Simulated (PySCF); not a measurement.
**What a change does: NMR shielding calculation on C2H6BClO2**

System: C2H6BClO2, SMILES COB(Cl)OC.
Method of the first run: GIAO PBE0/pcSseg-1 NMR shielding, non-relativistic, gas phase (PySCF 2.14.0).

The geometry comes from this level: GFN2-xTB. Text and figures count atoms from 1; the logs count them from 0 in places.

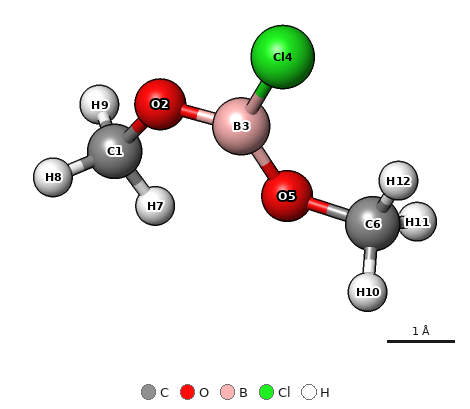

The input geometry (ball-and-stick view, seen at a tilt; atoms are numbered from 1 in the order of the input).

## Input file, the first run
```
{"job": {"kind": "nmr", "xc": "PBE0", "basis": "pcSseg-1", "pop": false}, "charge": 0, "multiplicity": 1}
C     -2.182601     0.372921    -0.256339
O     -1.194127    -0.384790    -0.930190
B      0.110011    -0.350002    -0.629691
Cl     1.122651    -1.385508    -1.617829
O      0.604545     0.417962     0.353149
C      1.961960     0.512804     0.735669
H     -1.746071     0.954564     0.555323
H     -2.652736     1.039525    -0.981002
H     -2.927032    -0.319931     0.138557
H      2.274214     1.552763     0.626548
H      2.041844     0.215977     1.782797
H      2.592135    -0.130301     0.118902
```

The first line tells a small driver script what to run in PySCF; the rest is the geometry in Å.

Launched with:
```bash
OMP_NUM_THREADS=1 python <driver script> task.json out
```

Hardware: 1 CPU thread, shared host.

## Output (the first run)
```
coarse grid: 10776 points
cycle   1  E = -714.8123084976  dE =  7.692e-01  |g| = 7.319e-01  |ddm| = 2.864e+00
cycle   2  E = -714.7161951464  dE =  9.611e-02  |g| = 1.049e+00  |ddm| = 1.056e+00
cycle   3  E = -714.9064476579  dE = -1.903e-01  |g| = 7.249e-02  |ddm| = 6.486e-01
cycle   4  E = -714.9074427011  dE = -9.950e-04  |g| = 2.530e-02  |ddm| = 7.895e-02
cycle   5  E = -714.9075595789  dE = -1.169e-04  |g| = 6.439e-03  |ddm| = 2.451e-02
cycle   6  E = -714.9075663075  dE = -6.729e-06  |g| = 3.098e-03  |ddm| = 5.984e-03
final grid: 100024 points
cycle   7  E = -714.9605408520  dE = -2.543e-05  |g| = 1.291e-02  |ddm| = 1.892e-02
cycle   8  E = -714.9605094143  dE =  3.144e-05  |g| = 1.872e-02  |ddm| = 1.552e-02
cycle   9  E = -714.9605697877  dE = -6.037e-05  |g| = 1.468e-03  |ddm| = 9.731e-03
cycle  10  E = -714.9605702113  dE = -4.236e-07  |g| = 2.998e-04  |ddm| = 1.030e-03
cycle  11  E = -714.9605702244  dE = -1.315e-08  |g| = 1.200e-04  |ddm| = 2.288e-04
cycle  12  E = -714.9605702269  dE = -2.498e-09  |g| = 2.411e-05  |ddm| = 8.518e-05
cycle  13  E = -714.9605702271  dE = -1.119e-10  |g| = 5.345e-06  |ddm| = 2.123e-05
converged SCF energy = -714.9605702271

GIAO shielding tensors (ppm)
atom      isotropic    diamagn.    paramagn.     s11        s22        s33       span
  0 C      132.487     244.773    -112.285    101.126    112.155    184.181     83.056
  1 O      236.654     393.279    -156.625    120.130    264.887    324.944    204.814
  2 B       78.583     198.092    -119.509     69.717     75.570     90.463     20.746
  3 Cl     906.986    1149.711    -242.724    749.902    970.731   1000.327    250.425
  4 O      235.621     397.556    -161.935     80.973    289.270    336.622    255.649
  5 C      129.568     242.440    -112.872    102.202    103.414    183.087     80.885
  6 H       27.240      30.461      -3.221     22.389     27.073     32.258      9.869
  7 H       27.923      28.178      -0.255     23.681     25.649     34.440     10.759
  8 H       27.920      28.394      -0.474     23.652     25.685     34.422     10.770
  9 H       27.811      27.905      -0.094     23.605     25.506     34.321     10.715
 10 H       27.814      28.191      -0.377     23.610     25.504     34.327     10.717
 11 H       27.197      28.762      -1.565     22.325     27.796     31.470      9.145
```

For the second run the input was changed thus:
```diff
-C     -2.182601     0.372921    -0.256339
-O     -1.194127    -0.384790    -0.930190
-B      0.110011    -0.350002    -0.629691
-Cl     1.122651    -1.385508    -1.617829
-O      0.604545     0.417962     0.353149
-C      1.961960     0.512804     0.735669
-H     -1.746071     0.954564     0.555323
-H     -2.652736     1.039525    -0.981002
-H     -2.927032    -0.319931     0.138557
-H      2.274214     1.552763     0.626548
-H      2.041844     0.215977     1.782797
-H      2.592135    -0.130301     0.118902
+C     -2.652895     1.202920    -1.150436
+O     -1.961222    -0.007460    -0.896748
+B     -0.672816    -0.181223    -0.526797
+Cl    -0.080568    -1.831033    -0.651969
+O      0.135784     0.856109    -0.251592
+C      1.438603     0.830416     0.365946
+H     -2.802488     1.815846    -0.201858
+H     -2.060078     1.783369    -1.878928
+H     -3.612857     0.944370    -1.630528
+H      2.135571     0.553800    -0.403302
+H      1.690188     1.805522     0.758832
+H      1.503066     0.055984     1.139436
```

Predict how the results change.

With the same method and basis, the second run lies 4.5 kcal/mol higher. The HOMO goes from −8.51 to −8.41 eV. The LUMO goes from 1.39 to 0.96 eV. The dipole moment goes from 2.67 to 2.70 D. Of all shieldings, the largest change is that of Cl4, by −16.4 ppm. The number of SCF iterations is the same.

## Output (the second run)
```
coarse grid: 10776 points
cycle   1  E = -714.8004144608  dE =  6.758e-01  |g| = 7.454e-01  |ddm| = 2.851e+00
cycle   2  E = -714.6938300205  dE =  1.066e-01  |g| = 1.085e+00  |ddm| = 1.073e+00
cycle   3  E = -714.8985851592  dE = -2.048e-01  |g| = 7.434e-02  |ddm| = 6.614e-01
cycle   4  E = -714.8996410866  dE = -1.056e-03  |g| = 2.637e-02  |ddm| = 8.295e-02
cycle   5  E = -714.8997744034  dE = -1.333e-04  |g| = 5.685e-03  |ddm| = 2.619e-02
cycle   6  E = -714.8997805278  dE = -6.124e-06  |g| = 2.303e-03  |ddm| = 5.745e-03
final grid: 100024 points
cycle   7  E = -714.9533785248  dE = -2.268e-05  |g| = 1.254e-02  |ddm| = 1.784e-02
cycle   8  E = -714.9533507155  dE =  2.781e-05  |g| = 1.784e-02  |ddm| = 1.505e-02
cycle   9  E = -714.9534063973  dE = -5.568e-05  |g| = 1.281e-03  |ddm| = 9.253e-03
cycle  10  E = -714.9534067338  dE = -3.365e-07  |g| = 2.344e-04  |ddm| = 9.454e-04
cycle  11  E = -714.9534067427  dE = -8.878e-09  |g| = 9.756e-05  |ddm| = 1.864e-04
cycle  12  E = -714.9534067442  dE = -1.533e-09  |g| = 2.987e-05  |ddm| = 7.109e-05
cycle  13  E = -714.9534067444  dE = -1.605e-10  |g| = 6.088e-06  |ddm| = 2.203e-05
converged SCF energy = -714.9534067444

GIAO shielding tensors (ppm)
atom      isotropic    diamagn.    paramagn.     s11        s22        s33       span
  0 C      127.576     242.493    -114.917    100.244    104.856    177.628     77.385
  1 O      233.771     394.231    -160.460    129.609    255.571    316.134    186.525
  2 B       79.147     197.966    -118.819     70.858     77.790     88.792     17.934
  3 Cl     890.537    1150.416    -259.879    735.429    927.410   1008.772    273.343
  4 O      233.046     395.612    -162.566     95.711    280.297    323.130    227.419
  5 C      129.217     244.753    -115.536     99.631    103.856    184.165     84.533
  6 H       26.729      27.277      -0.548     22.894     24.687     32.606      9.712
  7 H       27.335      28.337      -1.002     23.291     25.454     33.260      9.969
  8 H       27.325      26.103       1.222     23.191     25.481     33.304     10.113
  9 H       27.986      29.814      -1.827     24.115     25.787     34.057      9.943
 10 H       27.907      28.719      -0.812     23.915     25.845     33.962     10.046
 11 H       27.705      29.996      -2.291     23.640     26.287     33.187      9.547
```

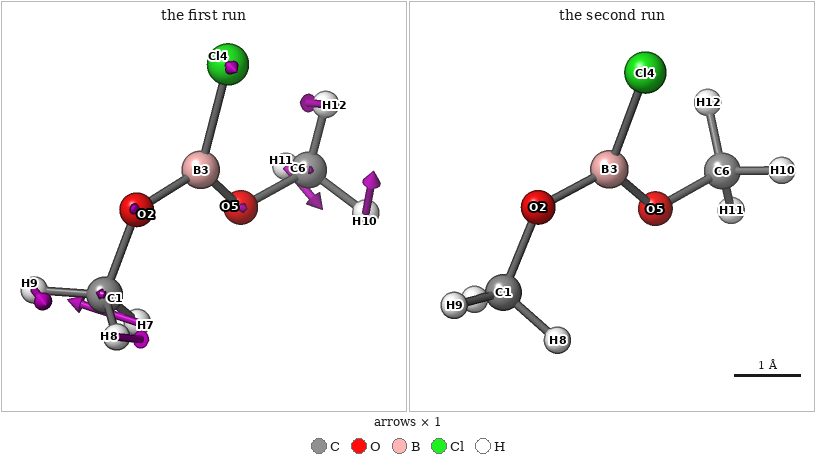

The two input geometries at one scale (ball-and-stick view, seen at a tilt). The pink arrows on the first give the shifts of the atoms after the best rigid fit, at true length. H7 moves most after the best rigid fit: 1.16 Å. Largest moves by element: H 1.16 Å, Cl 0.28 Å, O 0.17 Å, C 0.16 Å, B 0.01 Å. Among the contacts that change: C1–H7 1.090 → 1.139 Å, O5–C6 1.413 → 1.442 Å, C6–H10 1.091 → 1.074 Å, C1–H8 1.091 → 1.104 Å.

## The two runs side by side

| quantity | the first run | the second run |
| --- | --- | --- |
| outcome | converged | converged |
| total energy (hartree) | −714.960570 | −714.953407 |
| HOMO (eV) | −8.51 | −8.41 |
| LUMO (eV) | 1.39 | 0.96 |
| dipole moment (D) | 2.67 | 2.70 |
| shielding of C1 (ppm) | 132.5 | 127.6 |
| shielding of O2 (ppm) | 236.7 | 233.8 |
| shielding of B3 (ppm) | 78.6 | 79.1 |
| shielding of Cl4 (ppm) | 907.0 | 890.5 |
| shielding of O5 (ppm) | 235.6 | 233.0 |
| shielding of H8 (ppm) | 27.9 | 27.3 |
| shielding of H9 (ppm) | 27.9 | 27.3 |
| SCF iterations | 13 | 13 |
| basis functions | 139 | 139 |
| wall time (shared host) | 18 s | 17 s |

Hardware for the timed runs behind this: one thread of Arm Neoverse N1. The machines were shared with other jobs.
